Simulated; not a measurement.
# SnH3BrCl2O: nudged elastic band

SnH3BrCl2O, computed with RKS PBE-D4/def2-SVP.

It belongs to a series of runs on one base structure; here: band between the two ends. Figures and captions count atoms from 1; the log counts them from 0 in places.

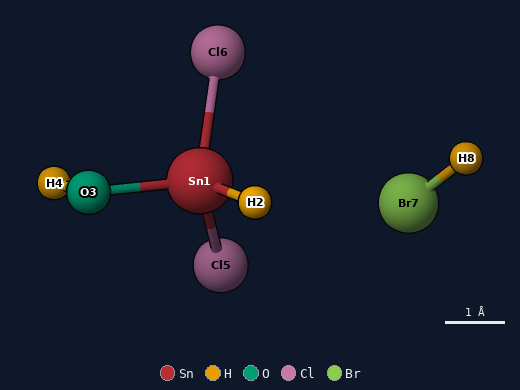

Figure 1. The starting structure (ball-and-stick view, seen at a tilt; atoms are numbered from 1 in the order of the input). Sticks mark near contacts. Bond lengths as drawn: Br–H 1.44 Å, Cl–Sn 2.36 to 2.37 Å, H–O 0.98 Å, H–Sn 1.71 Å and O–Sn 1.99 Å.

Input file
```yaml
crystal:
  periodic: [false, false, false]
  atoms:
    - { symbol: Sn, position_ang: [0.425799, -0.21114, 0.037489] }
    - { symbol: H, position_ang: [0.614946, -0.086785, 1.731918] }
    - { symbol: O, position_ang: [2.261419, -0.284699, -0.734847] }
    - { symbol: H, position_ang: [2.221403, -0.313693, -1.711404] }
    - { symbol: Cl, position_ang: [-0.683143, 1.63691, -0.945096] }
    - { symbol: Cl, position_ang: [-0.742329, -2.145772, -0.646806] }
    - { symbol: Br, position_ang: [-2.817826, 0.641578, 1.656425] }
    - { symbol: H, position_ang: [-3.291068, -0.188498, 2.731622] }
basis:
  gaussian: { orbitals: def2-SVP }
hamiltonian:
  xc: pbe
  dispersion: d4
neb:
  order_check: false
  images: 5
  f_tol: 0.03
  max_iterations: 60
  final_atoms:
    - { symbol: Sn, position_ang: [-0.6451439, 0.01326162, -0.88643669] }
    - { symbol: H, position_ang: [0.26677421, 0.00821248, 2.73882791] }
    - { symbol: O, position_ang: [0.90990532, -0.03911571, 0.3611118] }
    - { symbol: H, position_ang: [1.16517968, -0.97238328, 0.51736404] }
    - { symbol: Cl, position_ang: [-0.43036488, 1.99838749, -2.10705972] }
    - { symbol: Cl, position_ang: [-0.53374137, -1.8583432, -2.30971163] }
    - { symbol: Br, position_ang: [-2.8144154, -0.00487754, 0.32897581] }
    - { symbol: H, position_ang: [0.07100735, -0.09724085, 3.47622948] }
  initial_path:
    images:
      - { positions_ang: [[0.425799, -0.21114, 0.037489], [0.614946, -0.086785, 1.731918], [2.261419, -0.284699, -0.734847], [2.221403, -0.313693, -1.711404], [-0.683143, 1.63691, -0.945096], [-0.742329, -2.145772, -0.646806], [-2.817826, 0.641578, 1.656425], [-3.291068, -0.188498, 2.731622]] }
      - { positions_ang: [[0.28401667, -0.14043224, 0.02528407], [0.41261751, -0.06804011, 1.85148628], [2.12303368, -0.1935224, -0.70947124], [2.1978466, -0.53082834, -1.4045434], [-0.82673699, 1.75555307, -0.88595129], [-0.8818727, -2.07705947, -0.70681487], [-2.79143741, 0.43434497, 1.41175356], [-2.52826635, -0.13211447, 2.5375579]] }
      - { positions_ang: [[0.14223434, -0.06972447, 0.01307915], [0.21028902, -0.04929523, 1.97105455], [1.98464836, -0.10234579, -0.68409548], [2.1742902, -0.74796369, -1.0976828], [-0.97033099, 1.87419614, -0.82680658], [-1.02141641, -2.00834694, -0.76682375], [-2.76504883, 0.22711193, 1.16708212], [-1.76546471, -0.07573095, 2.34349379]] }
      - { positions_ang: [[0.00045202, 0.00098329, 0.00087422], [0.00796054, -0.03055034, 2.09062283], [1.84626304, -0.01116919, -0.65871972], [2.15073381, -0.96509903, -0.79082221], [-1.11392498, 1.9928392, -0.76766187], [-1.16096011, -1.93963441, -0.82683262], [-2.73866024, 0.0198789, 0.92241068], [-1.00266306, -0.01934742, 2.14942969]] }
      - { positions_ang: [[-0.21474662, 0.00507606, -0.29489608], [0.09423176, -0.0176294, 2.30669119], [1.5341438, -0.0204847, -0.31877588], [1.82221576, -0.96752711, -0.35476013], [-0.88607161, 1.99468863, -1.21412782], [-0.9518872, -1.91253734, -1.32112563], [-2.76391196, 0.01162675, 0.72459905], [-0.64477292, -0.0453119, 2.59169629]] }
      - { positions_ang: [[-0.42994526, 0.00916884, -0.59066639], [0.18050298, -0.00470846, 2.52275955], [1.22202456, -0.0298002, 0.02116796], [1.49369772, -0.9699552, 0.08130196], [-0.65821825, 1.99653806, -1.66059377], [-0.74281429, -1.88544027, -1.81541863], [-2.78916368, 0.00337461, 0.52678743], [-0.28688279, -0.07127638, 3.03396289]] }
      - { positions_ang: [[-0.6451439, 0.01326162, -0.88643669], [0.26677421, 0.00821248, 2.73882791], [0.90990532, -0.03911571, 0.3611118], [1.16517968, -0.97238328, 0.51736404], [-0.43036488, 1.99838749, -2.10705972], [-0.53374137, -1.8583432, -2.30971163], [-2.8144154, -0.00487754, 0.32897581], [0.07100735, -0.09724085, 3.47622948]] }
```

Command:
```bash
dft run input.yaml --threads 4 --pin off --max-ram 5120MiB --backend cpu --events-out ev --progress --plain --runs-dir out
```

The program's output
```
Engine: dft, x86_64-unknown-linux-gnu
Functional definition: PBE
  parameter kappa = 0.804
  parameter beta = 0.06672455060314922
  exchange = pbe_x(kappa = kappa, mu = beta*pi^2/3)
  correlation = pbe_c(beta = beta)
1343 factors; their error is unknown
mean field evaluation 1: about -102973.6719 eV, gradient 6.0e1 eV
mean field evaluation 2: about -102860.3257 eV, gradient 1.9e2 eV
mean field evaluation 4: about -102979.4105 eV, gradient 2.0e1 eV
mean field evaluation 8: about -102980.4698 eV, gradient 1.2e-1 eV
mean field evaluation 16: about -102980.3871 eV, gradient 8.0e-4 eV
mean field -102980.38707744 eV, -3784.4594224824 hartree, gradient 2.6e-5 eV, S^2 0.000000; 0 other end points of the search recorded, 0 dependent functions left out
the calculation of the forces begins
reference -102980.38712022 eV, -3784.4594240548 hartree; 51, 51 occupied and 72, 72 virtual orbitals, 1343 factors
1343 factors; their error is unknown
mean field evaluation 32: about -102981.0097 eV, gradient 1.0e-2 eV
mean field -102981.00971648 eV, -3784.4823040450 hartree, gradient 2.8e-5 eV, S^2 0.000000; 0 other end points of the search recorded, 0 dependent functions left out
[... from here on the field's lines of each further geometry are left out, up to the last ...]
NEB iter   1: max|band force component| = 1.850e1 eV/Å  barrier→ = 2.3536 eV  barrier← = 2.9809 eV  Δτ_max = 0.2000 Å  (236 SCF iters)
NEB iter   2: max|band force component| = 2.466e0 eV/Å  barrier→ = 1.6632 eV  barrier← = 2.2905 eV  Δτ_max = 0.2000 Å  (163 SCF iters)
NEB iter   3: max|band force component| = 1.229e0 eV/Å  barrier→ = 1.1106 eV  barrier← = 1.7378 eV  Δτ_max = 0.2000 Å  (160 SCF iters)
NEB iter   4: max|band force component| = 2.912e0 eV/Å  barrier→ = 1.2345 eV  barrier← = 1.8617 eV  Δτ_max = 0.0993 Å  (150 SCF iters)
NEB iter   5: max|band force component| = 9.315e-1 eV/Å  barrier→ = 0.8286 eV  barrier← = 1.4558 eV  Δτ_max = 0.1961 Å  (148 SCF iters)
NEB iter   6: max|band force component| = 6.727e-1 eV/Å  barrier→ = 0.8500 eV  barrier← = 1.4773 eV  CI = image 3  Δτ_max = 0.2000 Å  (143 SCF iters)
NEB iter   7: max|band force component| = 9.051e-1 eV/Å  barrier→ = 1.0726 eV  barrier← = 1.6999 eV  CI = image 3  Δτ_max = 0.1717 Å  (145 SCF iters)
NEB iter   8: max|band force component| = 8.807e-1 eV/Å  barrier→ = 1.0734 eV  barrier← = 1.7006 eV  CI = image 3  Δτ_max = 0.1275 Å  (150 SCF iters)
NEB iter   9: max|band force component| = 1.303e-1 eV/Å  barrier→ = 1.0701 eV  barrier← = 1.6973 eV  CI = image 3  Δτ_max = 0.0410 Å  (144 SCF iters)
NEB iter  10: max|band force component| = 6.971e-2 eV/Å  barrier→ = 1.0634 eV  barrier← = 1.6907 eV  CI = image 3  Δτ_max = 0.0707 Å  (141 SCF iters)
NEB iter  11: max|band force component| = 9.784e-2 eV/Å  barrier→ = 1.0570 eV  barrier← = 1.6842 eV  CI = image 3  Δτ_max = 0.0355 Å  (138 SCF iters)
NEB iter  12: max|band force component| = 7.645e-2 eV/Å  barrier→ = 1.0553 eV  barrier← = 1.6826 eV  CI = image 3  Δτ_max = 0.0356 Å  (138 SCF iters)
NEB iter  13: max|band force component| = 7.261e-2 eV/Å  barrier→ = 1.0527 eV  barrier← = 1.6799 eV  CI = image 3  Δτ_max = 0.0358 Å  (136 SCF iters)
NEB iter  14: max|band force component| = 6.912e-2 eV/Å  barrier→ = 1.0493 eV  barrier← = 1.6765 eV  CI = image 3  Δτ_max = 0.0718 Å  (138 SCF iters)
NEB iter  15: max|band force component| = 6.039e-2 eV/Å  barrier→ = 1.0421 eV  barrier← = 1.6694 eV  CI = image 3  Δτ_max = 0.0714 Å  (138 SCF iters)
NEB iter  16: max|band force component| = 5.735e-2 eV/Å  barrier→ = 1.0351 eV  barrier← = 1.6623 eV  CI = image 3  Δτ_max = 0.0356 Å  (136 SCF iters)
NEB iter  17: max|band force component| = 5.326e-2 eV/Å  barrier→ = 1.0317 eV  barrier← = 1.6589 eV  CI = image 3  Δτ_max = 0.0355 Å  (137 SCF iters)
NEB iter  18: max|band force component| = 5.783e-2 eV/Å  barrier→ = 1.0284 eV  barrier← = 1.6556 eV  CI = image 3  Δτ_max = 0.0715 Å  (139 SCF iters)
NEB iter  19: max|band force component| = 5.337e-2 eV/Å  barrier→ = 1.0234 eV  barrier← = 1.6506 eV  CI = image 3  Δτ_max = 0.0710 Å  (140 SCF iters)
NEB iter  20: max|band force component| = 6.888e-2 eV/Å  barrier→ = 1.0188 eV  barrier← = 1.6460 eV  CI = image 3  Δτ_max = 0.0356 Å  (135 SCF iters)
NEB iter  21: max|band force component| = 6.645e-2 eV/Å  barrier→ = 1.0170 eV  barrier← = 1.6442 eV  CI = image 3  Δτ_max = 0.0356 Å  (138 SCF iters)
NEB iter  22: max|band force component| = 4.701e-2 eV/Å  barrier→ = 1.0153 eV  barrier← = 1.6425 eV  CI = image 3  Δτ_max = 0.0356 Å  (139 SCF iters)
NEB iter  23: max|band force component| = 4.396e-2 eV/Å  barrier→ = 1.0138 eV  barrier← = 1.6411 eV  CI = image 3  Δτ_max = 0.0356 Å  (137 SCF iters)
NEB iter  24: max|band force component| = 4.087e-2 eV/Å  barrier→ = 1.0124 eV  barrier← = 1.6397 eV  CI = image 3  Δτ_max = 0.0356 Å  (137 SCF iters)
NEB iter  25: max|band force component| = 3.598e-2 eV/Å  barrier→ = 1.0113 eV  barrier← = 1.6385 eV  CI = image 3  Δτ_max = 0.0356 Å  (137 SCF iters)
NEB iter  26: max|band force component| = 3.310e-2 eV/Å  barrier→ = 1.0101 eV  barrier← = 1.6373 eV  CI = image 3  Δτ_max = 0.0356 Å  (137 SCF iters)
NEB iter  27: max|band force component| = 2.733e-2 eV/Å  barrier→ = 1.0091 eV  barrier← = 1.6363 eV  CI = image 3  Δτ_max = 0.0356 Å  (137 SCF iters)
NEB iter  28: max|band force component| = 6.146e-2 eV/Å  barrier→ = 1.0082 eV  barrier← = 1.6354 eV  CI = image 3  Δτ_max = 0.0713 Å  (29 SCF iters)
NEB iter  29: max|band force component| = 2.740e-2 eV/Å  barrier→ = 1.0072 eV  barrier← = 1.6344 eV  CI = image 3  Δτ_max = 0.0377 Å  (135 SCF iters)
NEB iter  30: max|band force component| = 5.515e-2 eV/Å  barrier→ = 1.0065 eV  barrier← = 1.6337 eV  CI = image 3  Δτ_max = 0.0752 Å  (30 SCF iters)
NEB iter  31: max|band force component| = 3.222e-2 eV/Å  barrier→ = 1.0059 eV  barrier← = 1.6332 eV  CI = image 3  Δτ_max = 0.0324 Å  (136 SCF iters)
NEB iter  32: max|band force component| = 3.256e-2 eV/Å  barrier→ = 1.0057 eV  barrier← = 1.6329 eV  CI = image 3  Δτ_max = 0.0163 Å  (137 SCF iters)
NEB iter  33: max|band force component| = 3.169e-2 eV/Å  barrier→ = 1.0056 eV  barrier← = 1.6328 eV  CI = image 3  Δτ_max = 0.0162 Å  (129 SCF iters)
the calculation of the forces begins
reference -102980.99116862 eV, -3784.4816224240 hartree; 51, 51 occupied and 72, 72 virtual orbitals, 1343 factors
1343 factors; their error is unknown
mean field evaluation 1280: about -102979.3612 eV, gradient 8.9e-4 eV
mean field -102979.36118980 eV, -3784.4217218071 hartree, gradient 1.7e-5 eV, S^2 0.000000; 1 other end points of the search recorded, 0 dependent functions left out
the calculation of the forces begins
reference -102979.36122826 eV, -3784.4217232204 hartree; 51, 51 occupied and 72, 72 virtual orbitals, 1343 factors
NEB iter  34: max|band force component| = 2.904e-2 eV/Å  barrier→ = 1.0055 eV  barrier← = 1.6327 eV  CI = image 3  Δτ_max = 0.0000 Å  (280 SCF iters)
```

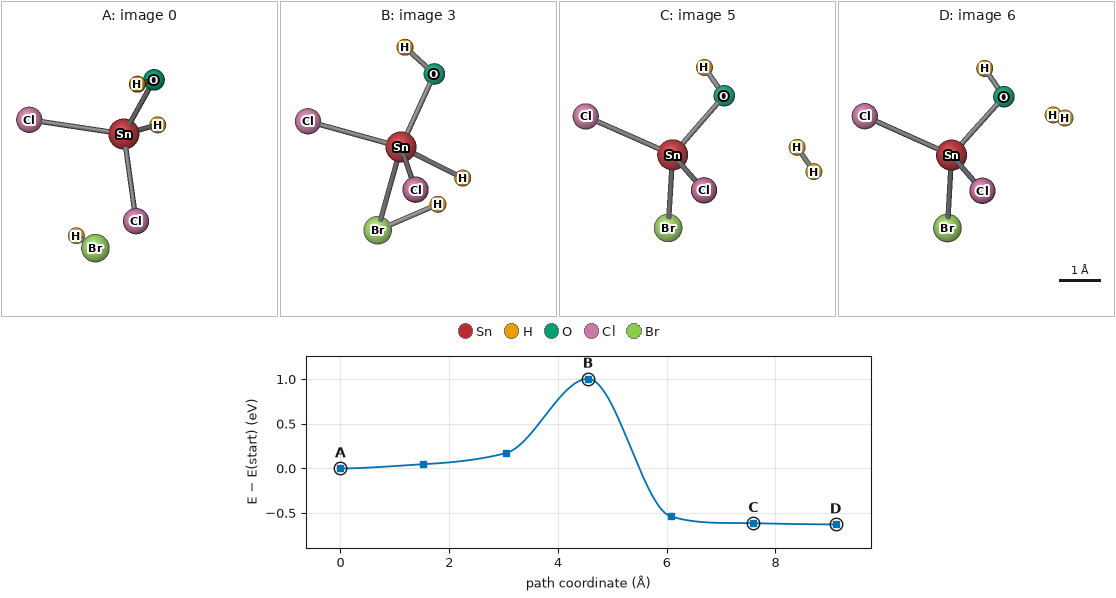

Figure 2. Images of the last band (counted from 0; ball-and-stick, seen at a tilt) above the energy along the path; the line is a cubic interpolation that uses the forces. The highest image is number 3, 1.005 eV above the start and 1.633 eV above the end (the climbing image); the end lies 0.627 eV below the start. The path is 9.11 Å long. The band converged in 34 iterations.

```
Total energy: -102979.63282429 eV, -3784.4317041907 hartree
Atom 0 at    -0.254465     0.017689    -0.068023 Å, force     0.005119    -0.006646     0.002912 eV/Å
Atom 1 at    -0.099942     0.719757     1.702921 Å, force    -0.000342     0.003167    -0.001927 eV/Å
Atom 2 at     1.685950    -0.458400     0.031589 Å, force    -0.004939    -0.000209     0.002930 eV/Å
Atom 3 at     1.845445    -1.141480    -0.654792 Å, force    -0.001299    -0.001132    -0.000097 eV/Å
Atom 4 at    -0.852647     2.056318    -1.084311 Å, force    -0.000980     0.006017    -0.003217 eV/Å
Atom 5 at    -0.974683    -1.651771    -1.599528 Å, force    -0.000507     0.001475    -0.001624 eV/Å
Atom 6 at    -2.362975    -0.729026     1.768340 Å, force     0.006738    -0.001158     0.001196 eV/Å
Atom 7 at    -0.997482     0.234814     2.023106 Å, force    -0.003790    -0.001513    -0.000173 eV/Å
Dipole moment:     0.150379    -0.075780     0.142966 e Å
this run last wrote the band of iteration 34 to [file]; this run last wrote the band within `neb.f_tol` of iteration 29 to [file]
```

The last band as extended XYZ (Å, eV, eV/Å)
```
8
Properties=species:S:1:pos:R:3:forces:R:3 image=0 energy=-102980.63826
Sn    0.4258   -0.2111    0.0375    0.0069  -0.0075  -0.0149
H     0.6149   -0.0868    1.7319    0.0009   0.0053   0.0231
O     2.2614   -0.2847   -0.7348   -0.0064   0.0025  -0.0007
H     2.2214   -0.3137   -1.7114    0.0020  -0.0013  -0.0045
Cl   -0.6831    1.6369   -0.9451   -0.0006  -0.0008   0.0007
Cl   -0.7423   -2.1458   -0.6468   -0.0019   0.0014  -0.0016
Br   -2.8178    0.6416    1.6564   -0.0017   0.0010   0.0016
H    -3.2911   -0.1885    2.7316    0.0007  -0.0007  -0.0035
8
Properties=species:S:1:pos:R:3:forces:R:3 image=1 energy=-102980.59062
Sn    0.2736   -0.0321   -0.0747    0.0089  -0.0029   0.0039
H     0.1963    0.1590    1.6248    0.0084  -0.0091   0.0007
O     2.1946   -0.3577   -0.4951   -0.0013   0.0015  -0.0045
H     2.2957   -0.6411   -1.4253    0.0073   0.0092  -0.0156
Cl   -0.4678    1.8840   -1.2390   -0.0003  -0.0049   0.0016
Cl   -0.9438   -1.8568   -0.9481    0.0012  -0.0055   0.0027
Br   -3.1178   -0.0243    1.7057    0.0010   0.0071  -0.0070
H    -2.4415   -0.0832    2.9710   -0.0252   0.0045   0.0183
8
Properties=species:S:1:pos:R:3:forces:R:3 image=2 energy=-102980.46732
Sn    0.1099    0.1397   -0.1364    0.0675   0.0136  -0.0072
H    -0.1209    0.4944    1.5324   -0.0012  -0.0290  -0.0259
O     2.0334   -0.3585   -0.2688    0.0159  -0.0038  -0.0686
H     2.1436   -1.0005   -0.9996    0.0430   0.0426  -0.0247
Cl   -0.4553    2.0617   -1.3788    0.0515   0.0032  -0.0371
Cl   -1.0566   -1.6501   -1.1299   -0.0146   0.0050   0.0599
Br   -2.9616   -0.6468    2.1233   -0.0598   0.0061   0.0551
H    -1.7033    0.0080    2.3771   -0.1022  -0.0378   0.0486
8
Properties=species:S:1:pos:R:3:forces:R:3 image=3 energy=-102979.63279
Sn   -0.2545    0.0177   -0.0680    0.0051  -0.0066   0.0029
H    -0.0999    0.7198    1.7029   -0.0003   0.0032  -0.0019
O     1.6860   -0.4584    0.0316   -0.0049  -0.0002   0.0029
H     1.8454   -1.1415   -0.6548   -0.0013  -0.0011  -0.0001
Cl   -0.8526    2.0563   -1.0843   -0.0010   0.0060  -0.0032
Cl   -0.9747   -1.6518   -1.5995   -0.0005   0.0015  -0.0016
Br   -2.3630   -0.7290    1.7683    0.0067  -0.0012   0.0012
H    -0.9975    0.2348    2.0231   -0.0038  -0.0015  -0.0002
8
Properties=species:S:1:pos:R:3:forces:R:3 image=4 energy=-102981.17550
Sn   -0.5944   -0.2439   -0.3384   -0.0566  -0.0416  -0.0424
H     0.2459    0.8312    2.1867    0.0574   0.0358   0.0662
O     1.2260   -0.6823    0.3524   -0.0737   0.0049   0.0395
H     1.6528   -1.2540   -0.3213   -0.0164  -0.0016   0.0195
Cl   -0.6665    2.0258   -0.9368   -0.0233  -0.0214   0.0139
Cl   -0.8459   -1.5613   -2.2743    0.0181  -0.0115  -0.0861
Br   -2.5177   -0.8217    1.1430    0.0030  -0.0402  -0.0640
H    -0.5109    0.7541    2.3080    0.0916   0.0756   0.0534
8
Properties=species:S:1:pos:R:3:forces:R:3 image=5 energy=-102981.25177
Sn   -0.6529   -0.1390   -0.7235   -0.0005   0.0009  -0.0046
H     0.3351    0.3590    2.5713    0.0029  -0.0006   0.0014
O     1.0173   -0.4259    0.3271   -0.0039   0.0040  -0.0071
H     1.3165   -1.3508    0.2040   -0.0038  -0.0013   0.0137
Cl   -0.6167    2.0989   -1.4073   -0.0022  -0.0003  -0.0044
Cl   -0.6106   -1.5823   -2.5835    0.0005   0.0007  -0.0043
Br   -2.7085   -0.5878    0.6023    0.0001  -0.0021  -0.0037
H    -0.0910    0.6758    3.1289    0.0068  -0.0014   0.0091
8
Properties=species:S:1:pos:R:3:forces:R:3 image=6 energy=-102981.26549
Sn   -0.6451    0.0133   -0.8864   -0.0032  -0.0017  -0.0028
H     0.2668    0.0082    2.7388    0.0008   0.0000   0.0001
O     0.9099   -0.0391    0.3611    0.0064   0.0006   0.0067
H     1.1652   -0.9724    0.5174   -0.0044   0.0020  -0.0035
Cl   -0.4304    1.9984   -2.1071   -0.0004  -0.0002  -0.0002
Cl   -0.5337   -1.8583   -2.3097    0.0005  -0.0006   0.0004
Br   -2.8144   -0.0049    0.3290    0.0000   0.0007  -0.0008
H     0.0710   -0.0972    3.4762    0.0003  -0.0009   0.0002
```

Key numbers

| quantity | value |
| --- | --- |
| outcome | converged |
| highest image above the start | 1.006 eV |
| highest image above the end | 1.633 eV |
| hardware | 4 threads of Intel Xeon @ 2.50GHz (Skylake/Cascade Lake), 32 GiB of memory available, shared host |
| wall time | 3.5 min (CPU time 13 min) |
| peak memory | 0.24 GiB |

Notes

Whether the highest image is a saddle point, and of what order, was not checked.
